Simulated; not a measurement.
# Geometry relaxation, with input and output: GaN (part 1 of 2)

System: GaN (slab, 2 atoms in the cell).
Method: DFT PBEsol, scalar-relativistic, plane waves, PAW, no spin polarisation.

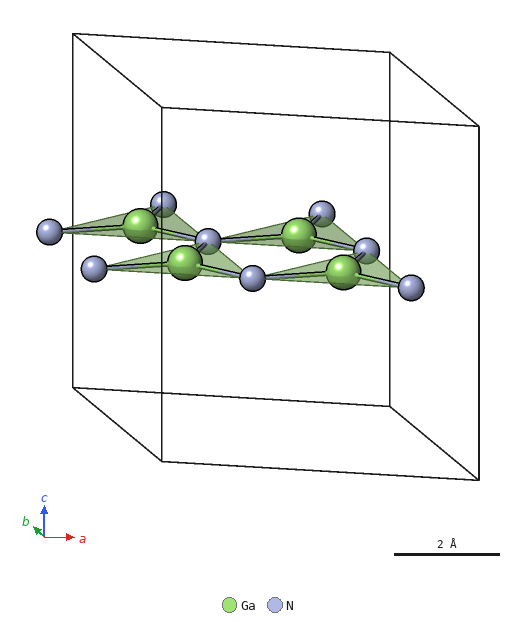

Fig. 1: The structure as given in the input (polyhedral view of the 2 × 2 repeat of the cell, with the vacuum cut short, seen slightly off an axis; polyhedra are completed across the faces of the cell). An atom can appear more than once, as a periodic image.

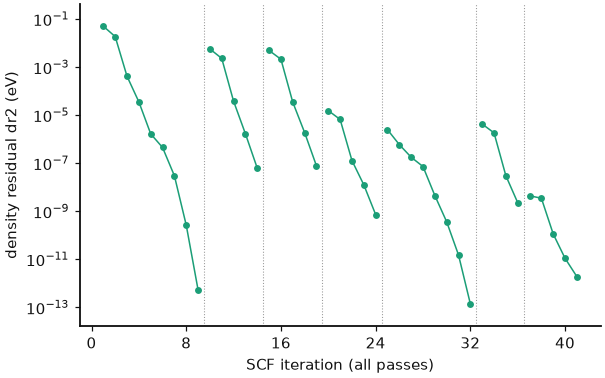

Fig. 2: Convergence of the self-consistent field: density residual dr2 against the SCF iteration. The dotted lines part the SCF passes of the relaxation: geometry steps, rejected trials and re-solves on a re-selected basis. The 7 passes take 4 to 9 iterations each, 41 in all.

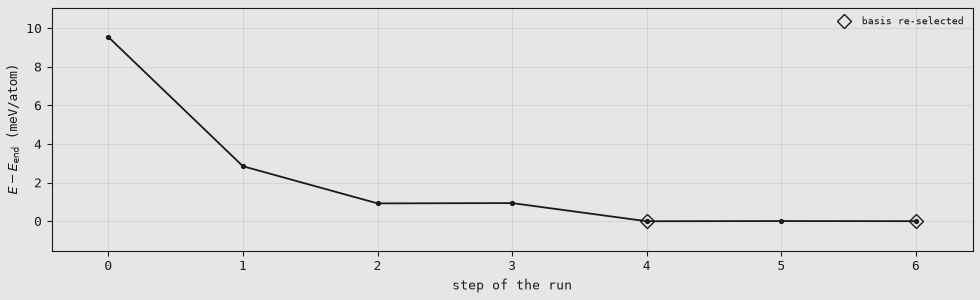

Fig. 3: Progress of the relaxation, step by step (the first geometry is step 0 here and step 1 in the log).

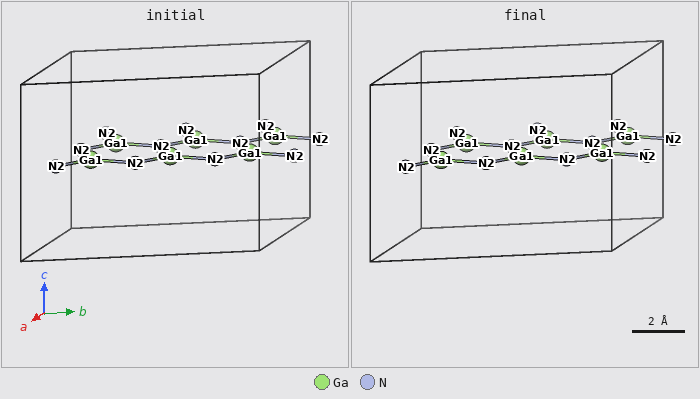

Fig. 4: Before (left) and after (right) the relaxation, at one scale (ball-and-stick view of the 2 × 3 repeat of the cell, with the vacuum cut short, with bonded neighbours outside it, seen slightly off an axis). After 4 geometry steps the energy has fallen by 9.5 meV per atom. All forces vanish by symmetry, so only the cell relaxes. The basis was re-selected once at an unchanged geometry, which shifts the energy a little without any move. The atoms keep their places relative to the cell (all moves are under 0.005 Å). In the plane the drawn cell goes a 6.285 → 6.365 Å (+1.3 %), b 9.427 → 9.548 Å (+1.3 %). Among the contacts that change: Ga1–N2 1.814 → 1.837 Å. The energy change given includes the shifts at the re-selections in mid-walk, which come without any move. A last SCF at the same geometry on a re-selected plane-wave basis shifts the energy by next to nothing (0.0 meV per atom). (Atoms are counted from 1 in the order of the input.)

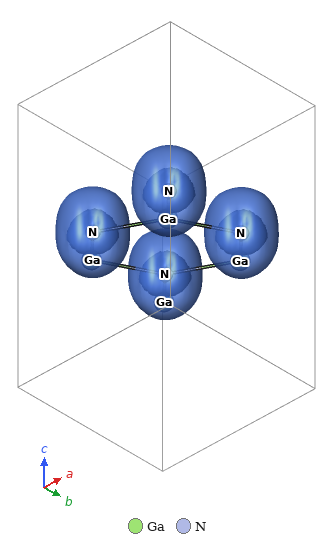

Fig. 5: Isosurface of the electron localisation function at 0.75 (blue), seen at an oblique angle. Only the valence region is drawn (cores and ρ < 0.01 e/Å³ removed). Sticks mark near contacts. Along the contacts the grid gives the following. Ga–N (1.84 Å): the ELF is about 0.50 at the midpoint. Core electrons are frozen (PAW), so the fields are smoothed inside the atomic spheres.

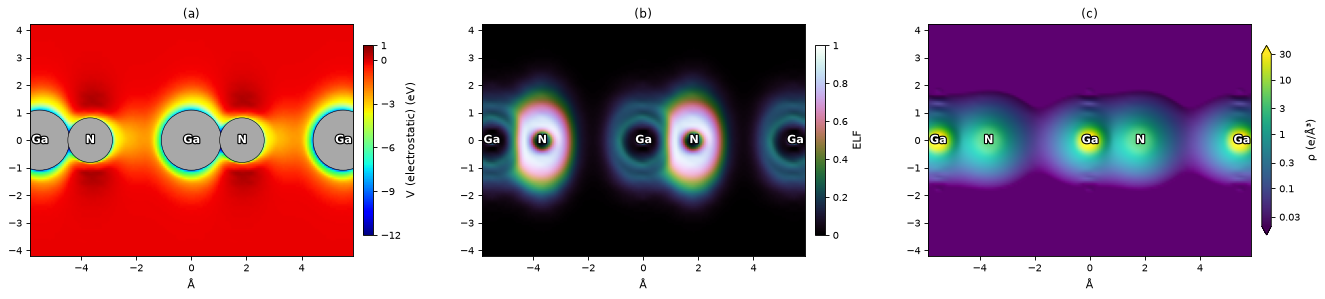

Fig. 6: (a) electrostatic potential (local pseudopotential plus Hartree) felt by an electron; (b) ELF; (c) valence electron density on the (110) plane of the calculation cell, a cut from vacuum to vacuum. Grey discs, where drawn, cover atomic cores. Atoms in the plane: Ga and N. Ga–N (1.84 Å): ρ is about 0.92 e/Å³ halfway; the ELF is about 0.50 at the midpoint. The density dies away to nearly zero in the vacuum.

These pictures come from the run below.

### Input file
```yaml
crystal:
  lattice:
    - [3.142287, 0.0, 0.0]
    - [-1.571143, 2.7213, 0.0]
    - [0.0, 0.0, 18.0]
  atoms:
    - { symbol: Ga, position: [0.33333333, 0.66666667, 0.5] }
    - { symbol: "N", position: [0.66666667, 0.33333333, 0.5] }
  periodic: [true, true, false]
basis:
  ecutwfc: 420
kpoints:
  mp_grid: { grid: [12, 12, 1] }
hamiltonian:
  xc: pbesol
scf:
  occupations: { method: gaussian, width: 0.02 }
output:
  forces: true
  stress: true
  eigenvalues: true
  write_density: true
  write_potential: true
  elf: true
  volumetric_format: npy
relax:
  adjacent_minimum: "off"
  f_tol: 0.005
  max_steps: 80
  cell: { stress_2d_tol: 0.02 }
```

Run as:
```bash
dft run input.yaml --threads 4 --pin off --max-ram 11264MiB --backend cpu --events-out ev --progress --plain --runs-dir out
```

### Output
```
Warning: crystal.periodic: the lattice vector that does not repeat stood 0.000° off the slab's normal, 18.000 Å along it as the deck builds it. The run solves the slab on a vector along the normal, 23.800 Å long, with every atom where it was (on the deck's vector they left 18.00 Å outside them, and the widest stretch free of ions among them is 0.00 Å). A fractional position that the run reports is one of the run's cell, which starts as this one, and not of the deck's: it goes into a deck with that cell's vectors. The slab on that cell runs as it stands in a deck that lists each atom with its symbol and moment, types crystal.periodic and leaves out crystal.checkpoint, crystal.saddle_side, crystal.structure_sha256, crystal.space_group, crystal.setting, crystal.reduce_to_primitive, crystal.supercell, crystal.defects and each atom's wyckoff. Where those keys changed the vectors of the plane, lay the indices of each lattice_plane and lattice_line anew on these rows. Along the normal they count this vector already. An outside_sphere can name other atoms there (type this run's as sites). In the order of the run's atom list the slab is: crystal.lattice: [[3.142287, 0.0, 0.0], [-1.571143, 2.7213, 0.0], [0.0, -0.0, 23.8]]; position: [0.3333333300000001, 0.6666666700000001, 0.37815126050420167]; position: [0.66666667, 0.33333333, 0.37815126050420167];
crystal.periodic: the lattice vector that does not repeat stood 0.000° off the slab's normal, 18.000 Å along it as the deck builds it. The run solves the slab on a vector along the normal, 23.800 Å long, with every atom where it was (on the deck's vector they left 18.00 Å outside them, and the widest stretch free of ions among them is 0.00 Å). A fractional position that the run reports is one of the run's cell, which starts as this one, and not of the deck's: it goes into a deck with that cell's vectors. The slab on that cell runs as it stands in a deck that lists each atom with its symbol and moment, types crystal.periodic and leaves out crystal.checkpoint, crystal.saddle_side, crystal.structure_sha256, crystal.space_group, crystal.setting, crystal.reduce_to_primitive, crystal.supercell, crystal.defects and each atom's wyckoff. Where those keys changed the vectors of the plane, lay the indices of each lattice_plane and lattice_line anew on these rows. Along the normal they count this vector already. An outside_sphere can name other atoms there (type this run's as sites). In the order of the run's atom list the slab is: crystal.lattice: [[3.142287, 0.0, 0.0], [-1.571143, 2.7213, 0.0], [0.0, -0.0, 23.8]]; position: [0.3333333300000001, 0.6666666700000001, 0.37815126050420167]; position: [0.66666667, 0.33333333, 0.37815126050420167];
Engine: dft, x86_64-unknown-linux-gnu
Pseudopotentials: kind: paw
Pseudopotential: Ga, paw, valence charge 13, recommended cutoff 420 eV (normal), Ga.paw
Pseudopotential: N, paw, valence charge 5, recommended cutoff 420 eV (normal), N.paw
Functional definition: PBEsol
  exchange = pbesol_x
  correlation = pbesol_c
Crystal: 2 atoms, lattice volume = 203.516 Å³
Basis set: ecut = 420 eV, 3931 PW (Γ), exchange–correlation on 48×48×320 points (8 copies of the dense FFT grid, shifted against one another)
Bands: 13, of which v1, the nominal top of the filled ones, is band 9 counted from 1 (8 counted from 0)
Symmetry: 12 space group operations
Space group: P-6m2 (ITA 187), of the structure as read, at distance tolerance 5.9e-5 Å
k-points: 19 of 144 (time reversal used)
Non-local potential: Ga, projectors of the file, l = 0: 2, l = 1: 2, l = 2: 3, l = 3: 1
Non-local potential: N, projectors of the file, l = 0: 2, l = 1: 2, l = 2: 1
PAW form: soft (Blöchl's): semilocal exchange-correlation on the pseudo side does not see the compensation charge
PAW frozen core: Ga, regenerated for the run's functional, and the local potential with it (the file was generated under x = pbe(κ = 0.804, μ = 0.2195149727645171), c = pbe(β = 0.06672455060314922))
PAW frozen core: N, regenerated for the run's functional, and the local potential with it (the file was generated under x = pbe(κ = 0.804, μ = 0.2195149727645171), c = pbe(β = 0.06672455060314922))
PAW one-centre angular grid: Ga, 590 points (default); XC on 64 Gauss nodes
PAW one-centre angular grid: N, 110 points (default); XC on 64 Gauss nodes
Initial density: superposition of atomic densities (neutral atoms: chi_scale 0, normalization atom), corrected by the library's trained network
Initial wavefunctions: pseudopotential atomic-orbital guess
Functional: x = pbesol(κ = 0.804, μ = 0.12345679012345678), c = pbesol(β = 0.046)
SCF iter   1: F=—  HF=-4121.949090 eV  |F-HF|=—  |Δ(HF+E_count)|=         —  Δρ=5.02e-3  dr2=5.07e-2  ethr=1.77e-3  ⟨swp⟩=8.4  Hψ=1855  notcnv=0
preconditioner: auto → none  [insulator: Δε(μ)=2.378 eV  Ē_g=16.143 eV  σ=0.020 eV  W_gap=1.00  n_scr=12 (ndim 8)  ℏωp=11.0 eV  f_vac=0.819  D(μ)=0.00/eV (n_scr^D=0)  ε∞_Penn≈1.5]
SCF iter   2: F=—  HF=-4121.942574 eV  |F-HF|=—  |Δ(HF+E_count)|=   6.52e-3  Δρ=2.93e-3  dr2=1.88e-2  ethr=2.82e-4  ⟨swp⟩=3.6  Hψ=737  notcnv=0
SCF iter   3: F=—  HF=-4121.938058 eV  |F-HF|=—  |Δ(HF+E_count)|=   4.52e-3  Δρ=5.16e-4  dr2=4.20e-4  ethr=1.04e-4  ⟨swp⟩=3.0  Hψ=443  notcnv=0
SCF iter   4: F=—  HF=-4121.938420 eV  |F-HF|=—  |Δ(HF+E_count)|=   3.61e-4  Δρ=1.53e-4  dr2=3.60e-5  ethr=2.34e-6  ⟨swp⟩=3.2  Hψ=615  notcnv=0
SCF iter   5: F=—  HF=-4121.938399 eV  |F-HF|=—  |Δ(HF+E_count)|=   2.01e-5  Δρ=3.44e-5  dr2=1.68e-6  ethr=2.00e-7  ⟨swp⟩=2.2  Hψ=518  notcnv=0
SCF iter   6: F=—  HF=-4121.938404 eV  |F-HF|=—  |Δ(HF+E_count)|=   4.77e-6  Δρ=1.91e-5  dr2=4.56e-7  ethr=9.34e-9  ⟨swp⟩=3.0  Hψ=634  notcnv=0
iter 7 did not close the SCF: its close was put off until two iterations running show no level that it waits for move by more than its bar (scf_convergence_deferred on its scf_iter line)
SCF iter   7: F=-4121.938404 eV  HF=-4121.938404 eV  |F-HF|=1.79e-8  |Δ(HF+E_count)|=   2.81e-7  Δρ=5.05e-6  dr2=3.04e-8  ethr=5.56e-10  ⟨swp⟩=14.3  Hψ=2660  notcnv=0
iter 8 did not close the SCF: its close was put off until two iterations running show no level that it waits for move by more than its bar (scf_convergence_deferred on its scf_iter line)
SCF iter   8: F=-4121.938404 eV  HF=-4121.938404 eV  |F-HF|=5.82e-11  |Δ(HF+E_count)|=   8.73e-9  Δρ=4.57e-7  dr2=2.69e-10  ethr=1.69e-10  ⟨swp⟩=9.3  Hψ=1900  notcnv=0
SCF iter   9: F=-4121.938404 eV  HF=-4121.938404 eV  |F-HF|=9.09e-12  |Δ(HF+E_count)|=  1.43e-10  Δρ=1.79e-8  dr2=5.44e-13  ethr=1.49e-12  ⟨swp⟩=6.8  Hψ=1578  notcnv=0
SCF 1 converged in 9 iterations: F = -4121.938404 eV  dr2 = 5.44e-13
  greatest PAW one-centre occupation: 0.996 electrons in one spin orbital (limit 2), on the Ga atom at site 0 (counted from 0), in its partial waves of l = 2
relax step   1: F+E_penalty+E_count = -4121.93840448 eV  Δ(F+E_penalty+E_count) = +0.000e0 eV  max|allowed force component| = 9.252e-17 eV/Å  Δτ_max = 0.0000 Å  P = +2.853 N/m  Ω = 203.516 Å³  fix = [c, alpha, beta]  reactions: c +0.000 N/m  (9 SCF iters, accepted)
Crystal: 2 atoms, lattice volume = 206.092 Å³
Basis set: ecut = 420 eV, 3979 PW (Γ), exchange–correlation on 48×48×320 points (8 copies of the dense FFT grid, shifted against one another)
Initial density: handed on by an earlier stage of this run
Initial wavefunctions: those handed on with the density
iter 1 solved again at ethr=3.24e-5 eV; its pass at ethr=3.10e-3 eV (dr2=5.84e-3 eV) is discarded
SCF iter   1: F=—  HF=-4121.953356 eV  |F-HF|=—  |Δ(HF+E_count)|=         —  Δρ=1.48e-3  dr2=5.74e-3  ethr=3.24e-5  ⟨swp⟩=1.5  Hψ=1680  notcnv=0
preconditioner: auto → none  [insulator: Δε(μ)=2.401 eV  Ē_g=16.194 eV  σ=0.020 eV  W_gap=1.00  n_scr=12 (ndim 8)  ℏωp=11.0 eV  f_vac=0.820  D(μ)=0.00/eV (n_scr^D=0)  ε∞_Penn≈1.5]
SCF iter   2: F=—  HF=-4121.952412 eV  |F-HF|=—  |Δ(HF+E_count)|=   9.45e-4  Δρ=1.11e-3  dr2=2.33e-3  ethr=3.19e-5  ⟨swp⟩=3.1  Hψ=572  notcnv=0
SCF iter   3: F=—  HF=-4121.951820 eV  |F-HF|=—  |Δ(HF+E_count)|=   5.92e-4  Δρ=1.98e-4  dr2=3.85e-5  ethr=1.29e-5  ⟨swp⟩=2.5  Hψ=388  notcnv=0
SCF iter   4: F=—  HF=-4121.951802 eV  |F-HF|=—  |Δ(HF+E_count)|=   1.88e-5  Δρ=3.42e-5  dr2=1.70e-6  ethr=2.14e-7  ⟨swp⟩=2.8  Hψ=460  notcnv=0
SCF iter   5: F=-4121.951801 eV  HF=-4121.951801 eV  |F-HF|=4.31e-8  |Δ(HF+E_count)|=   1.04e-6  Δρ=7.50e-6  dr2=6.29e-8  ethr=1.11e-9  ⟨swp⟩=15.9  Hψ=2818  notcnv=0
SCF 2 converged in 5 iterations: F = -4121.951801 eV  dr2 = 6.29e-8
relax step   2: F+E_penalty+E_count = -4121.95180058 eV  Δ(F+E_penalty+E_count) = -1.340e-2 eV  max|allowed force component| = 9.252e-17 eV/Å  Δτ_max = 0.0000 Å  P = +1.379 N/m  Ω = 206.092 Å³  energy of the carried Pulay correction = -8.361e-4 eV  fix = [c, alpha, beta]  reactions: c +0.000 N/m  (5 SCF iters, dr2 threshold 2.00e-7 eV, accepted)
Crystal: 2 atoms, lattice volume = 208.545 Å³
Basis set: ecut = 420 eV, 4075 PW (Γ), exchange–correlation on 48×48×320 points (8 copies of the dense FFT grid, shifted against one another)
iter 1 solved again at ethr=2.77e-5 eV; its pass at ethr=3.10e-3 eV (dr2=4.98e-3 eV) is discarded
SCF iter   1: F=—  HF=-4121.956984 eV  |F-HF|=—  |Δ(HF+E_count)|=         —  Δρ=1.36e-3  dr2=4.98e-3  ethr=2.77e-5  ⟨swp⟩=1.8  Hψ=1668  notcnv=0
preconditioner: auto → none  [insulator: Δε(μ)=2.304 eV  Ē_g=16.150 eV  σ=0.020 eV  W_gap=1.00  n_scr=12 (ndim 8)  ℏωp=10.9 eV  f_vac=0.819  D(μ)=0.00/eV (n_scr^D=0)  ε∞_Penn≈1.5]
SCF iter   2: F=—  HF=-4121.956205 eV  |F-HF|=—  |Δ(HF+E_count)|=   7.79e-4  Δρ=1.06e-3  dr2=2.14e-3  ethr=2.77e-5  ⟨swp⟩=3.1  Hψ=556  notcnv=0
SCF iter   3: F=—  HF=-4121.955668 eV  |F-HF|=—  |Δ(HF+E_count)|=   5.36e-4  Δρ=1.85e-4  dr2=3.50e-5  ethr=1.19e-5  ⟨swp⟩=2.6  Hψ=381  notcnv=0
SCF iter   4: F=—  HF=-4121.955652 eV  |F-HF|=—  |Δ(HF+E_count)|=   1.67e-5  Δρ=3.50e-5  dr2=1.91e-6  ethr=1.94e-7  ⟨swp⟩=2.8  Hψ=470  notcnv=0
SCF iter   5: F=-4121.955651 eV  HF=-4121.955651 eV  |F-HF|=2.75e-8  |Δ(HF+E_count)|=   1.04e-6  Δρ=7.72e-6  dr2=7.86e-8  ethr=1.11e-9  ⟨swp⟩=15.8  Hψ=2817  notcnv=0
SCF 3 converged in 5 iterations: F = -4121.955651 eV  dr2 = 7.86e-8
relax step   3: F+E_penalty+E_count = -4121.95565073 eV  Δ(F+E_penalty+E_count) = -3.850e-3 eV  max|allowed force component| = 2.405e-16 eV/Å  Δτ_max = 0.0000 Å  P = +0.077 N/m  Ω = 208.545 Å³  energy of the carried Pulay correction = -1.623e-3 eV  fix = [c, alpha, beta]  reactions: c +0.000 N/m  (5 SCF iters, dr2 threshold 2.00e-7 eV, accepted)
Crystal: 2 atoms, lattice volume = 208.691 Å³
iter 1 solved again at ethr=8.53e-8 eV; its pass at ethr=3.10e-3 eV (dr2=1.54e-5 eV) is discarded
```

A run of the PBEsol cell relaxation behind this (2 atoms in its input) took 12 s (wall time) on 4 threads of Arm Neoverse V1, with a peak memory of 0.48 GiB. The host was shared, and the program was a development build.
